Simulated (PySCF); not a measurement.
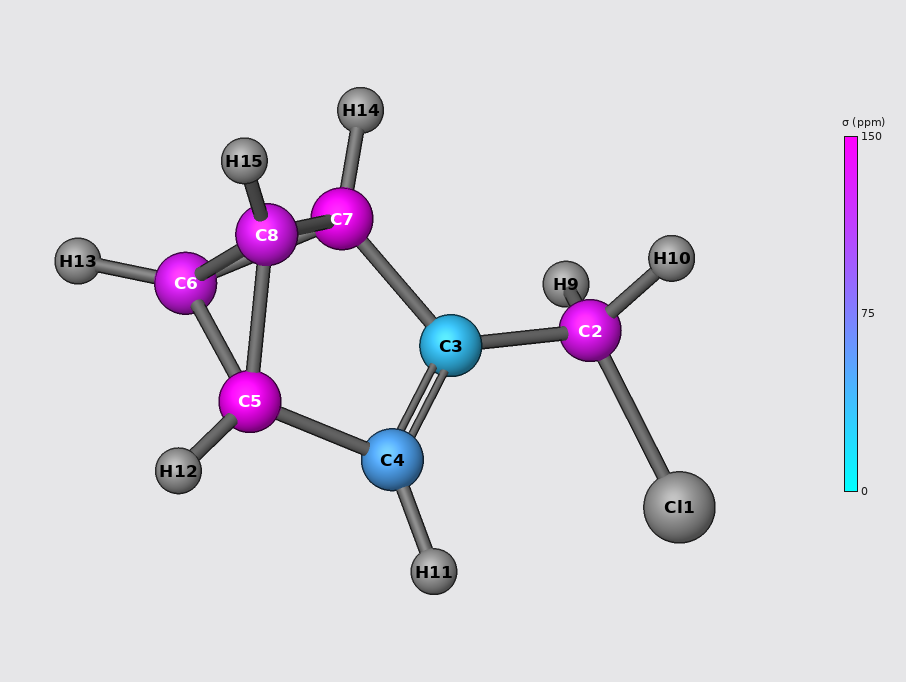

Atoms are coloured by their isotropic NMR shieldings (C only, the others grey). Geometry: an end point of a reaction path computed with GFN2-xTB. Properties computed with GIAO PBE0/pcSseg-1 NMR shielding, non-relativistic, gas phase (PySCF 2.14.0).

> Which C atom is the most shielded (lowest chemical shift)?

C5 (148.4 ppm).

> Which C atom is the least shielded (highest chemical shift)?

C3 (32.6 ppm).

> How wide is the range of C shifts?

115.8 ppm.

Give the isotropic NMR shieldings of the C atoms atom by atom.

```tsv
atom	σ (ppm)
C2	137.5
C3	32.6
C4	48.7
C5	148.4
C6	133.0
C7	146.8
C8	134.7
```

Timing: the PBE0/pcSseg-1 NMR shielding run behind this (15 atoms in its input) needed 11 s (wall time) on one thread of AMD EPYC 9R45, with a peak memory of 0.84 GiB. The host was shared, so the time is rough.
